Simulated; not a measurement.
# Zr (bcc type): a single-point run

Aim: a sound single-point run of Zr (bcc type).

Method: DFT, PBE, norm-conserving pseudopotentials, the program's default files, scalar-relativistic.

**1. The structure to begin with**

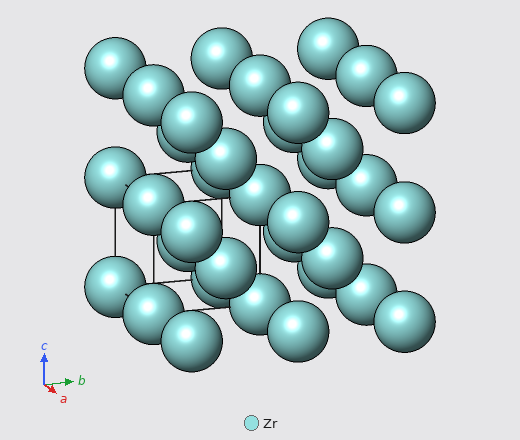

The starting structure, seen slightly off an axis (zirconium light teal). 2×2×2 cells are drawn. Atoms on the faces are drawn again on the opposite ones. The cell drawn here is the conventional one, which holds 2 of the cells typed in the input.

Coordinates:

```
CELL_PARAMETERS angstrom
-1.58732 1.58732 1.58732
1.58732 -1.58732 1.58732
1.58732 1.58732 -1.58732
ATOMIC_POSITIONS crystal
Zr 0.00000 0.00000 0.00000
```

**2. The calculation**

Contents of input.yaml:

```yaml
crystal:
  lattice:
    - [-1.5873225872, 1.5873225872, 1.5873225872]
    - [1.5873225872, -1.5873225872, 1.5873225872]
    - [1.5873225872, 1.5873225872, -1.5873225872]
  atoms:
    - { symbol: Zr, position: [0.0, 0.0, 0.0] }
kpoints:
  mp_grid: { grid: [16, 16, 16] }
scf:
  occupations: { method: fermi_dirac, width: 0.05 }
  max_iter: 75
hamiltonian:
  xc: pbe
  pseudopotentials: { kind: nc }
output:
  forces: true
  stress: true
  eigenvalues: true
basis:
  ecutwfc: "20 eV"
```

Run with:

```
$ dft run input.yaml --threads 1 --pin off --max-ram 2048MiB --backend cpu --events-out ev --progress --plain --runs-dir out
```

What happens when this is run?

The program refused the input before any cycle. The line that matters: «inconsistent input (basis.ecutwfc, kpoints): the smallest per-k basis holds n_pw = 1 plane waves (k-point 0, counted from 0 among those solved) but the deck needs at least 7 band(s) per channel ...»

Look at the input: basis.ecutwfc is 20 eV. The cutoff lies far under what these potentials need. At this value the smallest basis holds 1 plane waves, fewer than the 7 bands to be solved.

The cure: delete basis.ecutwfc (the default then holds).

The run behind this lasted 0.03 s of wall time on one thread of Arm Neoverse V2. The host was shared, so the time is rough. The program was a development build.
